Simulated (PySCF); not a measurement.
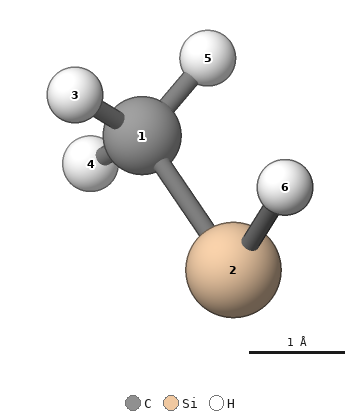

Figure 1. The structure (ball-and-stick view, seen at a tilt; atoms are numbered from 1 in the order of the input).

Single-point calculation of CH₄Si

CH₄Si, SMILES C[SiH], computed with SCS-MP2/def2-TZVP, RHF (PySCF 2.14.0).

The geometry comes from this level: PBE0-D4/def2-TZVP.

## The input (calc.py)
```python
from pyscf import gto, mp

molecule = gto.M(
    atom='''
C     -0.176689    -0.691640    -0.699766
Si     1.733446     0.396465     2.120840
H     -2.186224    -0.774977    -0.193130
H      0.406291    -2.523918    -1.441861
H     -0.045353     0.721875    -2.212491
H      0.268719     2.872384     2.426408
''',
    verbose=4,
    basis='def2-tzvp',
    max_memory=1860,
    unit='bohr',
)

hf = molecule.RHF()
hf.conv_tol = 1e-10
hf.kernel()
if not hf.converged:
    hf = hf.newton().run(hf.mo_coeff, hf.mo_occ)

pt = mp.MP2(hf, frozen=6).run()
etot = hf.e_tot + 1.2 * pt.e_corr_os + pt.e_corr_ss / 3
print(f'total energy: {etot:.8f} hartree')
```

Launch command:
```bash
OMP_NUM_THREADS=1 python calc.py
```

## Log
```
PySCF version 2.14.0

[INPUT] num. atoms = 6
[INPUT] num. electrons = 24
[INPUT] charge = 0
[INPUT] spin (= nelec alpha-beta = 2S) = 0
[INPUT] symmetry False subgroup None
[INPUT] Mole.unit = bohr
[INPUT] Symbol           X                Y                Z      unit          X                Y                Z       unit  Magmom
[INPUT]  1 C     -0.093499792220  -0.366000126161  -0.370300220177 AA   -0.176689000000  -0.691640000000  -0.699766000000 Bohr   0.0
[INPUT]  2 Si     0.917300119560   0.209800242927   1.122300196008 AA    1.733446000000   0.396465000000   2.120840000000 Bohr   0.0
[INPUT]  3 H     -1.156899918766  -0.410100167387  -0.102199994745 AA   -2.186224000000  -0.774977000000  -0.193130000000 Bohr   0.0
[INPUT]  4 H      0.214999938202  -1.335599887831  -0.762999982514 AA    0.406291000000  -2.523918000000  -1.441861000000 Bohr   0.0
[INPUT]  5 H     -0.023999774047   0.381999799133  -1.170799816566 AA   -0.045353000000   0.721875000000  -2.212491000000 Bohr   0.0
[INPUT]  6 H      0.142199970941   1.520000153811   1.283999817994 AA    0.268719000000   2.872384000000   2.426408000000 Bohr   0.0

nuclear repulsion = 48.6036898716058
number of shells = 40
number of NR pGTOs = 141
number of NR cGTOs = 92
basis = def2-tzvp
ecp = {}

******** <class 'pyscf.scf.hf.RHF'> ********
method = RHF
initial guess = minao
damping factor = 0
level_shift factor = 0
DIIS = <class 'pyscf.scf.diis.CDIIS'>
diis_start_cycle = 1
diis_space = 8
diis_damp = 0
SCF conv_tol = 1e-10
SCF conv_tol_grad = None
SCF max_cycles = 50
direct_scf = True
direct_scf_tol = 1e-13
Set gradient conv threshold to 1e-05
Initial guess from minao.
init E= -328.923747463765
  HOMO = -0.192219575239157  LUMO = -0.0535826490553042  gap/eV = 3.77250
cycle= 1 E= -329.066761103907  delta_E= -0.143  |g|= 0.215  |ddm|= 1.67
  HOMO = -0.326849666312285  LUMO = 0.0112420171413525  gap/eV = 9.19994
cycle= 2 E= -329.085463380044  delta_E= -0.0187  |g|= 0.0584  |ddm|=  0.3
  HOMO = -0.316157968355046  LUMO = 0.0264330583928469  gap/eV = 9.32238
cycle= 3 E= -329.087239159529  delta_E= -0.00178  |g|= 0.0182  |ddm|= 0.11
  HOMO = -0.317867105195891  LUMO = 0.0254518482599444  gap/eV = 9.34218
cycle= 4 E= -329.087382617165  delta_E= -0.000143  |g|= 0.00376  |ddm|= 0.0331
  HOMO = -0.318578052445417  LUMO = 0.0247884049884739  gap/eV = 9.34348
cycle= 5 E= -329.087393459939  delta_E= -1.08e-05  |g|= 0.00125  |ddm|= 0.0118
  HOMO = -0.318430184540158  LUMO = 0.0248923205056037  gap/eV = 9.34228
cycle= 6 E= -329.087394420109  delta_E= -9.6e-07  |g|= 0.000366  |ddm|= 0.0036
  HOMO = -0.3184102105219  LUMO = 0.0249053995252169  gap/eV = 9.34209
cycle= 7 E= -329.087394527281  delta_E= -1.07e-07  |g|= 6e-05  |ddm|= 0.00165
  HOMO = -0.318412910324458  LUMO = 0.0248990430193636  gap/eV = 9.34199
cycle= 8 E= -329.087394530795  delta_E= -3.51e-09  |g|= 1.4e-05  |ddm|= 0.000285
  HOMO = -0.318410423923069  LUMO = 0.0249005053413747  gap/eV = 9.34197
cycle= 9 E= -329.087394531012  delta_E= -2.16e-10  |g|= 3.13e-06  |ddm|= 4.84e-05
  HOMO = -0.318410485376482  LUMO = 0.0249003099934804  gap/eV = 9.34196
cycle= 10 E= -329.087394531023  delta_E= -1.11e-11  |g|= 6.03e-07  |ddm|= 1.11e-05
  HOMO = -0.318410415980235  LUMO = 0.0249004017920846  gap/eV = 9.34196
```

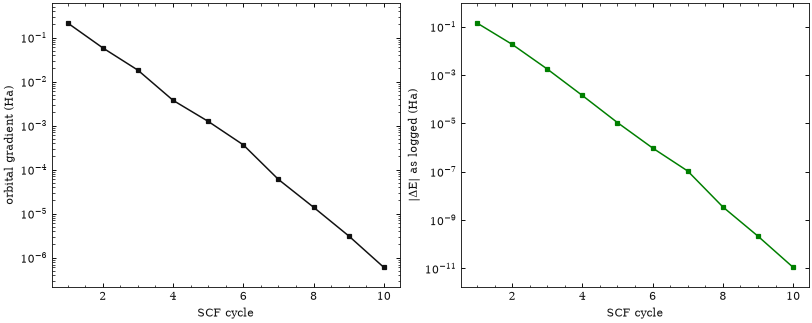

Figure 2. Convergence of the self-consistent field: orbital gradient and size of the energy change against the SCF cycle. The residual falls at every step.

```
Extra cycle  E= -329.087394531023  delta_E= -1.14e-13  |g|= 2.76e-07  |ddm|= 2.08e-06
converged SCF energy = -329.087394531023

******** <class 'pyscf.mp.mp2.RMP2'> ********
nocc = 6, nmo = 86
frozen orbitals 6
E(RMP2) = -329.36059432406  E_corr = -0.273199793037294
E(SCS-RMP2) = -329.370555830773  E_corr = -0.283161299750292
E_corr(same-spin) = -0.0515520598782246
E_corr(oppo-spin) = -0.221647733159069
total energy: -329.37055583 hartree
```

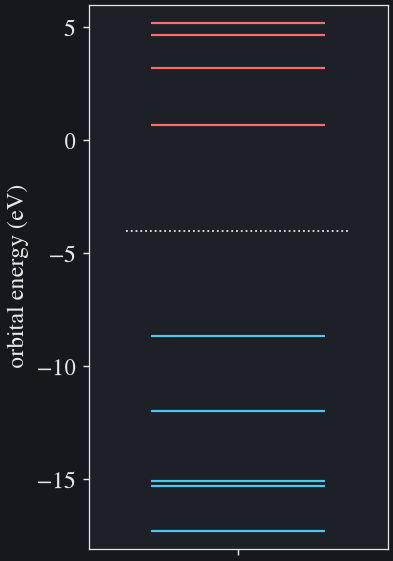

Figure 3. Orbital energies near the frontier (SCF reference); the dotted line parts filled from empty levels, and levels within 0.02 eV of each other stand side by side. Highest filled −8.66 eV, lowest empty 0.68 eV, 9.34 eV apart.

## Key numbers

| quantity | value |
| --- | --- |
| outcome | converged |
| total energy | −329.370556 hartree |
| SCF energy | −329.087395 hartree |
| correlation energy | −0.283161 hartree |
| basis functions | 92 |
| HOMO of the SCF reference | −8.66 eV |
| LUMO of the SCF reference | 0.68 eV |
| hardware | 1 thread of Arm Neoverse V1, 112 GiB of memory available, shared host |
| wall time | 2.2 s |
| peak memory | 0.2 GiB |
